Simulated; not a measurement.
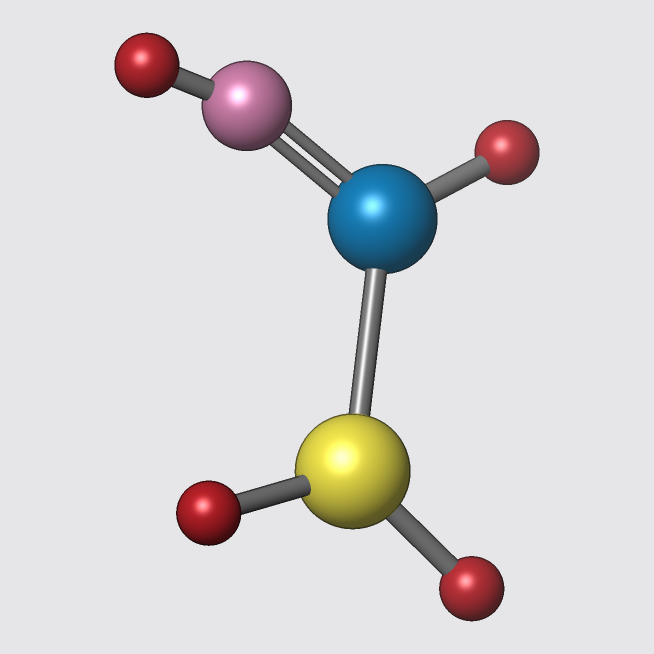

A ball-and-stick model of a molecule. Multiple sticks mark multiple bonds (one Kekulé form). Colours: carbon pink, silicon blue, aluminium yellow, hydrogen red.

State: neutral, doublet. The computed structure is the end point of a PBE0-D4/def2-TZVP optimisation. No frequency run is at hand to confirm it as a minimum.

Question: Give the formula.

Answer: CH₄AlSi, 7 atoms: 1 carbon, 4 hydrogen, 1 aluminium and 1 silicon.

Question: How many sets of symmetry-equivalent atoms are there?

Answer: 7: 1 C, 1 Si, 1 Al, 1 H, 1 H, 1 H, 1 H.

Question: Name functional groups in it.

Answer: Among them: Si–H bond.

Question: Which point group does it belong to?

Answer: Cs.

Time and hardware: the PBE0-D4/def2-TZVP relaxation behind this (7 atoms in its input) took 53 s (wall time) on 2 threads of Arm Neoverse V1. The host was shared, so the time is rough. The program was a development build.
